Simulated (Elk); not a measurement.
# Collinear magnetic orders of Mn2Ge with Elk

A self-consistent run ends on one state, which hangs on the start. Several orders of Mn2Ge are started in Elk and their energies compared.

Method: PBEsol; all-electron APW+lo, Dirac cores, scalar-relativistic bands, in Elk 11.2.3 (patched build).

## 1. The starting structure

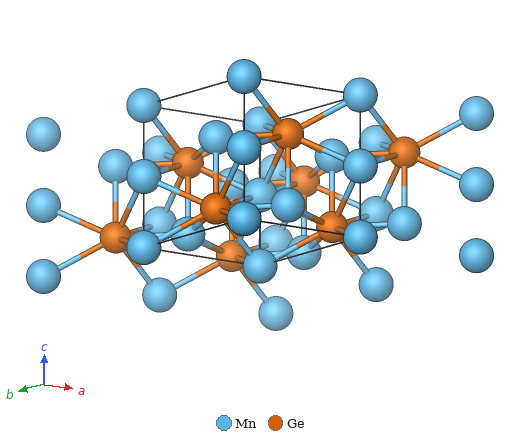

Start, viewed from a free direction; manganese blue, germanium orange. 2×2×1 cells are drawn. Bonds to atoms that aren't drawn are left out. Some periodic images of atoms are drawn too.

The cell comes from a database of computed structures and need not be the stable phase.

## 2. Start 1: ferro ++++

The parallel start comes first: it fits the smallest cell, keeps the most symmetry and shows whether parallel moments form.

The last three numbers of an atom's line are a seed field in its sphere. It points against the wanted moment and shrinks by the factor reducebf each loop.

File elk.in:

```
tasks
  0
  33
  73

xctype
  22

rgkmax
  7.0

nempty
  12

swidth
  0.002

reducebf
  0.5

epsengy
  1e-05

maxscl
  100

lmaxi
  2

spinpol
  .true.

sppath
  './'

avec
  7.91193474197 0.00000000000 0.00000000000
  -3.95596737098 6.85193647968 0.00000000000
  0.00000000000 0.00000000000 9.64910788824

atoms
  2
  'Mn.in'
  4
  0.0000000000 0.0000000000 0.5000000000   0.000000 0.000000 -0.175000
  0.0000000000 0.0000000000 0.0000000000   0.000000 0.000000 -0.175000
  0.6666666700 0.3333333300 0.2500000000   0.000000 0.000000 -0.175000
  0.3333333300 0.6666666700 0.7500000000   0.000000 0.000000 -0.175000
  'Ge.in'
  2
  0.6666666700 0.3333333300 0.7500000000   0.000000 0.000000 0.000000
  0.3333333300 0.6666666700 0.2500000000   0.000000 0.000000 0.000000

ngridk
  8 8 8

plot3d
  0 0 0
  1 0 0
  0 1 0
  0 0 1
  21 21 26
```

The run is started by

```bash
> OMP_NUM_THREADS=4 elk
```

Numbers of over 12 decimals in the logs are rounded to 6 here.

What it wrote:

```text
Warning(gndstate): core states of species 2 leak from the muffin-tin :   0.7647983943E-03

--- INFO.OUT ---
┌─────────────────────────┐
│ Elk code version 11.2.3 │
└─────────────────────────┘

All units are atomic (Hartree, Bohr, etc.)

┌─────────────────────────────────────────────────┐
│ Ground-state run starting from atomic densities │
└─────────────────────────────────────────────────┘

Lattice vectors :
   7.911934742       0.000000000       0.000000000
  -3.955967371       6.851936480       0.000000000
   0.000000000       0.000000000       9.649107888

Reciprocal lattice vectors :
  0.7941401834      0.4584970487      -0.000000000
   0.000000000      0.9169940973       0.000000000
   0.000000000      -0.000000000      0.6511674841

Unit cell volume      :    523.0981536
Brillouin zone volume :   0.4741943969

Muffin-tin inner radius fraction :   0.1000000000E-01

Nuclei treated as point charges

Species : 1 (Mn)
 parameters loaded from : Mn.in
 name : manganese
 nuclear charge    :   -25.00000000
 electronic charge :    25.00000000
 atomic mass :    100145.9370
 muffin-tin radius :    2.258978804
 number of radial points in muffin-tin :    993
 inner part over the whole radius :   0.9975784067E-02
 number on inner part of muffin-tin    :    699
 approximate nuclear radius :   0.7074591925E-04
 number of mesh points to nuclear radius :    331
 atomic positions (lattice), magnetic fields (Cartesian) :
  1 :   0.50000000  0.00000000  0.00000000    0.00000000  0.00000000 -0.17500000
  2 :   0.50000000  0.00000000  0.50000000    0.00000000  0.00000000 -0.17500000
  3 :   0.16666667  0.33333333 -0.25000000    0.00000000  0.00000000 -0.17500000
  4 :  -0.16666667 -0.33333333  0.25000000    0.00000000  0.00000000 -0.17500000

Species : 2 (Ge)
 parameters loaded from : Ge.in
 name : germanium
 nuclear charge    :   -32.00000000
 electronic charge :    32.00000000
 atomic mass :    132414.6196
 muffin-tin radius :    2.258978804
 number of radial points in muffin-tin :    993
 inner part over the whole radius :   0.9926145050E-02
 number on inner part of muffin-tin    :    701
 approximate nuclear radius :   0.7637961215E-04
 number of mesh points to nuclear radius :    341
 atomic positions (lattice), magnetic fields (Cartesian) :
  1 :   0.16666667  0.33333333  0.25000000    0.00000000  0.00000000  0.00000000
  2 :  -0.16666667 -0.33333333 -0.25000000    0.00000000  0.00000000  0.00000000

Total number of atoms per unit cell :    6
Total muffin-tin volume :    289.7185663
 ratio of muffin-tin to unit cell volume :   0.5538512501

Spin treatment :
 spin-polarised
 global magnetic field (Cartesian) :    0.000000000       0.000000000       0.000000000
 collinear magnetisation in z-direction

Number of Bravais lattice symmetries :   24
Number of crystal symmetries         :   24
Crystal has inversion symmetry
Real symmetric eigensolver will be used

k-point grid :      8     8     8
k-point offset :    0.000000000       0.000000000       0.000000000
k-point set is reduced with full crystal symmetry group
Total number of k-points :       50

Muffin-tin radius times maximum |G+k| :    7.000000000
 using average radius
Maximum |G+k| for APW functions       :    3.098745322
Maximum (1/2)|G+k|²                   :    4.801111285
Maximum |G| for potential and density :    12.00000000
Constant for pseudocharge density :    7
 order of it for each species :   14  14
 order of it for pair densities of each species (exact exchange by exxq0 0: 14) :   10  10
Radial integration step length :    1

G-vector grid sizes :     32    32    40
Number of G-vectors :    15205

Maximum angular momentum used for
 APW functions            :    8
 outer part of muffin-tin :    6
 inner part of muffin-tin :    2

Total nuclear charge    :   -164.0000000
Total core charge       :    76.00000000
Total valence charge    :    88.00000000
Total excess charge     :    0.000000000
Total electronic charge :    164.0000000

Effective Wigner radius, rₛ :   0.9131670729

Number of empty states         :     72
Total number of valence states :    234
Total number of core states    :     76

Third-order local-orbitals added for an l without core states : T
Total number of local-orbitals :    132

Exchange-correlation functional :     22     0     0
 PBEsol, Phys. Rev. Lett. 100, 136406 (2008)
 gradient requirement :    1
 generalised gradient approximation (GGA)

Smearing type :    3
 Fermi-Dirac
Smearing width :   0.2000000000E-02
Effective electronic temperature (K) :    631.5500496

Mixing type :    3
 Broyden mixing, J. Phys. A: Math. Gen. 17, L317 (1984)

Kohn-Sham potential initialised from atomic data

┌──────────────────────────────┐
│ Self-consistent loop started │
└──────────────────────────────┘

┌─────────────────┐
│ Loop number : 1 │
└─────────────────┘

Energies :
 Fermi                       :     0.246873
 sum of occupied eigenvalues :     -5100.7979032671
 electron kinetic            :      8965.0012979542
 core electron kinetic       :      8178.5168341594
 Coulomb                     :     -17430.123177028
 Coulomb potential           :     -13585.863043842
 nuclear-nuclear             :     -1468.0996962271
 electron-nuclear            :     -18387.481817625
 Hartree                     :      2425.4583368243
 Madelung                    :     -10637.191655107
 xc potential                :     -479.47663693686
 xc effective B-field        :    -0.456909
 external B-field            :      0.000000
 exchange                    :     -352.32276805433
 correlation                 :     -8.825220
 electron entropic           :    -0.20168243643981E-02
 total energy                :     -8826.2718838286
 (external B-field energy excluded from total)

Density of states at Fermi energy :    153.5379163
 (states/Hartree/unit cell)

Estimated indirect band gap :   0.2410456330E-03
 from k-point 19 to k-point 35
Estimated direct band gap   :   0.6763741896E-03
 at k-point 19

Charges :
 core                        :    76.00000000
 valence                     :    88.00000000
 interstitial                :    8.758171777
 muffin-tins (core leakage)
  species : 1 (Mn)
   atom 1                    :    23.66208182     ( -0.2211903229E-06)
   atom 2                    :    23.66208182     ( -0.2211903229E-06)
   atom 3                    :    23.78030637     ( -0.2211899250E-06)
   atom 4                    :    23.78030637     ( -0.2211899250E-06)
  species : 2 (Ge)
   atom 1                    :    30.17852592     (  0.8184911245E-03)
   atom 2                    :    30.17852592     (  0.8184911245E-03)
 total in muffin-tins        :    155.2418282
 total calculated charge     :    163.9980477
[...]
┌─────────────────┐
│ Loop number : 2 │
└─────────────────┘

Energies :
 Fermi                       :     0.248032
 sum of occupied eigenvalues :     -5100.7303805607
 electron kinetic            :      8960.7452238069
 core electron kinetic       :      8177.0914872954
 Coulomb                     :     -17430.191347068
 Coulomb potential           :     -13585.880464705
 nuclear-nuclear             :     -1468.0996962271
 electron-nuclear            :     -18387.595032146
 Hartree                     :      2425.5033813049
 Madelung                    :     -10637.251114715
 xc potential                :     -475.20512062918
 xc effective B-field        :    -0.456581
 external B-field            :      0.000000
 exchange                    :     -352.32345477866
 correlation                 :     -8.825251
 electron entropic           :    -0.20211198719418E-02
 total energy                :     -8830.5968499428
 (external B-field energy excluded from total)

Density of states at Fermi energy :    153.8915861
 (states/Hartree/unit cell)

Estimated indirect band gap :   0.2604579387E-03
 from k-point 19 to k-point 35
Estimated direct band gap   :   0.7705393434E-03
 at k-point 19

Charges :
 core                        :    76.00000000
 valence                     :    88.00000000
 interstitial                :    8.760403758
 muffin-tins (core leakage)
  species : 1 (Mn)
   atom 1                    :    23.65918338     ( -0.2211898895E-06)
   atom 2                    :    23.65918338     ( -0.2211898895E-06)
   atom 3                    :    23.77782628     ( -0.2211897829E-06)
   atom 4                    :    23.77782628     ( -0.2211897829E-06)
  species : 2 (Ge)
   atom 1                    :    30.18278847     (  0.8173183544E-03)
   atom 2                    :    30.18278847     (  0.8173183544E-03)
 total in muffin-tins        :    155.2395962
 total calculated charge     :    163.9980507
 total charge                :    164.0000000
 error                       :   0.1949295691E-02

Moments :
 interstitial                :   0.2200203781
 muffin-tins
  species : 1 (Mn)
   atom 1                    :    2.408610091
   atom 2                    :    2.408610091
   atom 3                    :    2.438458370
   atom 4                    :    2.438458370
  species : 2 (Ge)
   atom 1                    :  -0.6905349500E-01
   atom 2                    :  -0.6905349500E-01
 total in muffin-tins        :    9.556029932
 total moment                :    9.776050310

RMS change in Kohn-Sham potential (target) :    4.865933318     (  0.1000000000E-05)
Absolute change in total energy (target)   :    4.324966114     (  0.1000000000E-04)

[... loops 3 to 26 left out ...]

┌──────────────────┐
│ Loop number : 27 │
└──────────────────┘

Energies :
 Fermi                       :     0.357591
 sum of occupied eigenvalues :     -5088.3080063856
 electron kinetic            :      8970.5255811370
 core electron kinetic       :      8179.3762639074
 Coulomb                     :     -17434.505947959
 Coulomb potential           :     -13585.336043096
 nuclear-nuclear             :     -1468.0996962271
 electron-nuclear            :     -18396.626020270
 Hartree                     :      2430.2197685375
 Madelung                    :     -10641.837926411
 xc potential                :     -473.10288926685
 xc effective B-field        :    -0.394655
 external B-field            :      0.000000
 exchange                    :     -352.51574231347
 correlation                 :     -8.829989
 electron entropic           :    -0.20078302631949E-02
 total energy                :     -8825.3281054759
 (external B-field energy excluded from total)

Density of states at Fermi energy :    151.5185196
 (states/Hartree/unit cell)

Estimated indirect band gap :   0.2014906365E-04
 from k-point 38 to k-point 13
Estimated direct band gap   :   0.7600617265E-03
 at k-point 4

Charges :
 core                        :    76.00000000
 valence                     :    88.00000000
 interstitial                :    8.723390287
 muffin-tins (core leakage)
  species : 1 (Mn)
   atom 1                    :    23.58823441     ( -0.2211899464E-06)
   atom 2                    :    23.58823441     ( -0.2211899464E-06)
   atom 3                    :    23.69266204     ( -0.2211901915E-06)
   atom 4                    :    23.69266204     ( -0.2211901915E-06)
  species : 2 (Ge)
   atom 1                    :    30.35740841     (  0.7647983985E-03)
   atom 2                    :    30.35740841     (  0.7647983985E-03)
 total in muffin-tins        :    155.2766097
 total calculated charge     :    163.9981626
 total charge                :    164.0000000
 error                       :   0.1837426997E-02

Moments :
 interstitial                :   0.2610491901
 muffin-tins
  species : 1 (Mn)
   atom 1                    :    2.046186664
   atom 2                    :    2.046186664
   atom 3                    :    2.393139877
   atom 4                    :    2.393139877
  species : 2 (Ge)
   atom 1                    :  -0.8533184611E-01
   atom 2                    :  -0.8533184611E-01
 total in muffin-tins        :    8.707989389
 total moment                :    8.969038579

RMS change in Kohn-Sham potential (target) :   0.3523773987E-07 (  0.1000000000E-05)
Absolute change in total energy (target)   :   0.7715969332E-05 (  0.1000000000E-04)

Convergence targets achieved

┌──────────────────┐
│ Loop number : 28 │
└──────────────────┘

Energies :
 Fermi                       :     0.357591
 sum of occupied eigenvalues :     -5088.3080089166
 electron kinetic            :      8970.5255785494
 core electron kinetic       :      8179.3762631189
 Coulomb                     :     -17434.505947040
 Coulomb potential           :     -13585.336044678
 nuclear-nuclear             :     -1468.0996962271
 electron-nuclear            :     -18396.626016785
 Hartree                     :      2430.2197659723
 Madelung                    :     -10641.837924701
 xc potential                :     -473.10288809851
 xc effective B-field        :    -0.394655
 external B-field            :      0.000000
 exchange                    :     -352.51574184816
 correlation                 :     -8.829989
 electron entropic           :    -0.20078286106954E-02
 total energy                :     -8825.3281067138
 (external B-field energy excluded from total)

Density of states at Fermi energy :    151.5183539
 (states/Hartree/unit cell)

Estimated indirect band gap :   0.2015470695E-04
 from k-point 38 to k-point 13
Estimated direct band gap   :   0.7600093837E-03
 at k-point 4

Charges :
 core                        :    76.00000000
 valence                     :    88.00000000
 interstitial                :    8.723390383
 muffin-tins (core leakage)
  species : 1 (Mn)
   atom 1                    :    23.58823443     ( -0.2211900956E-06)
   atom 2                    :    23.58823443     ( -0.2211900956E-06)
   atom 3                    :    23.69266201     ( -0.2211901400E-06)
   atom 4                    :    23.69266201     ( -0.2211901400E-06)
  species : 2 (Ge)
   atom 1                    :    30.35740838     (  0.7647983943E-03)
   atom 2                    :    30.35740838     (  0.7647983943E-03)
 total in muffin-tins        :    155.2766096
 total calculated charge     :    163.9981626
 total charge                :    164.0000000
 error                       :   0.1837427262E-02

Moments :
 interstitial                :   0.2610491333
 muffin-tins
  species : 1 (Mn)
   atom 1                    :    2.046184023
   atom 2                    :    2.046184023
   atom 3                    :    2.393138859
   atom 4                    :    2.393138859
  species : 2 (Ge)
   atom 1                    :  -0.8533182348E-01
   atom 2                    :  -0.8533182348E-01
 total in muffin-tins        :    8.707982116
 total moment                :    8.969031250

┌──────────────────────────────┐
│ Self-consistent loop stopped │
└──────────────────────────────┘

Warning : core states of species 2 leak from the muffin-tin :   0.7647983943E-03

Wrote STATE.OUT
```

Run time: 12 min. Hardware: 4 threads of Arm Neoverse V1, shared host; peak memory 0.51 GiB; 45 min of CPU time.

Spin moment in the muffin-tin sphere by atom:

```tsv
atom	spin moment in the muffin-tin sphere (μB)
Mn1	2.05
Mn2	2.05
Mn3	2.39
Mn4	2.39
Ge5	-0.09
Ge6	-0.09
```

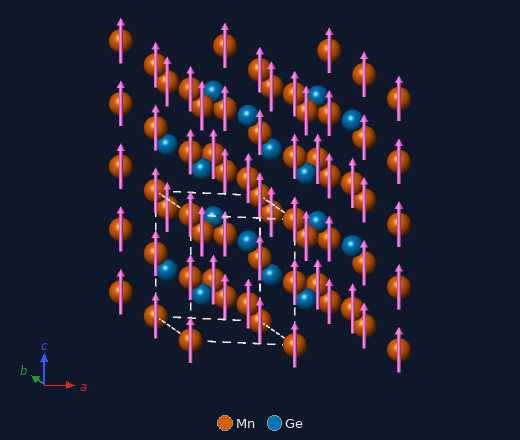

Spin moment in the muffin-tin sphere as arrows, the longest 2.39 μB. Up and down stand for the sign. Arrows give size and sign along the axis of quantisation, drawn up and down the page. 2×2×2 cells are drawn. Some periodic images of atoms are drawn too.

Read from the output:

```
density of states at the Fermi level : 5.568 states/eV/cell
moment between the spheres           : 0.2610 μB
magnetization                        : 8.969 μB
final state                          : ferromagnetic
```

After 28 cycles the largest moment stands at 2.39 μB.

(Part 1 of 2 ends here.)

[Logs and program files are shortened in this print: banners, set-up blocks, solver, clock and traceback lines can be left out without a mark of their own.]

[Logs are printed without paths, hosts, clocks, repeated set-up lines and the standing remarks that a program may print on its own settings, such as how far it seeks lower states.]

[Hosts, paths, dates, database ids (printed as entryN), source tags and the programs' standing remarks are cut or masked in the printed files.]

[Where a cell is said to come from a database of computed structures, the database is the Materials Project.]
